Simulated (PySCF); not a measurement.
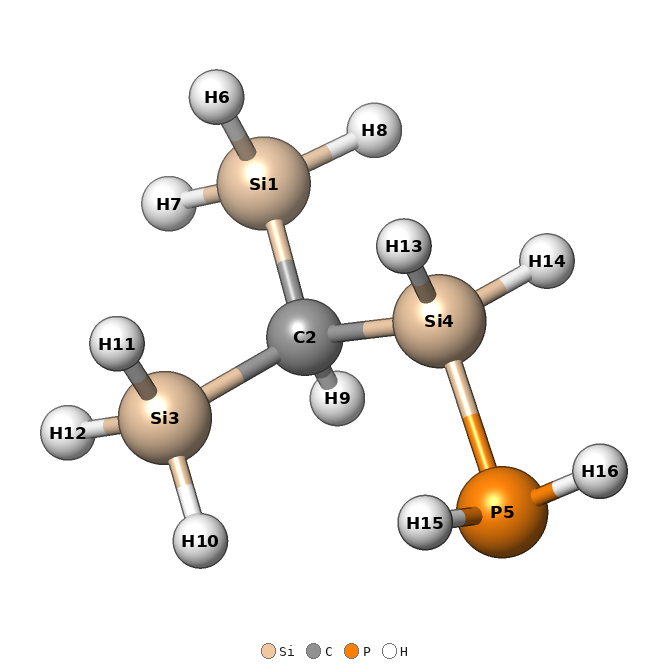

The geometry was computed by an optimisation with GFN2-xTB. No frequency run is at hand to confirm it as a minimum. Method: B3LYP/pcJ-1 indirect spin-spin coupling, non-relativistic, gas phase (PySCF 2.14.0). Isotopes: 13C, 1H, 31P, 29Si.

Give the spin–spin coupling constants of these pairs, with the number of bonds between them: Si1/H7, Si1/H6, Si4/H16, Si4/H15, Si3/H13.

```json
{"pair": "Si1, H7", "bonds apart": "1", "J (Hz)": "−213.6"}
{"pair": "Si1, H6", "bonds apart": "1", "J (Hz)": "−210.3"}
{"pair": "Si4, H16", "bonds apart": "2", "J (Hz)": "4.3"}
{"pair": "Si4, H15", "bonds apart": "2", "J (Hz)": "5.9"}
{"pair": "Si3, H13", "bonds apart": "3", "J (Hz)": "−1.7"}
```

The geometry is semi-empirical. Around P, Si such bond lengths and angles can be off by a tenth of an ångström or more and by several degrees, and values that hang on the shape move with them.

Cost: the B3LYP/pcJ-1 indirect spin-spin coupling run behind this (16 atoms in its input) took 2.7 min on one thread of Arm Neoverse N1, with a peak memory of 1.1 GiB. The host was shared with other jobs, which can slow a run.
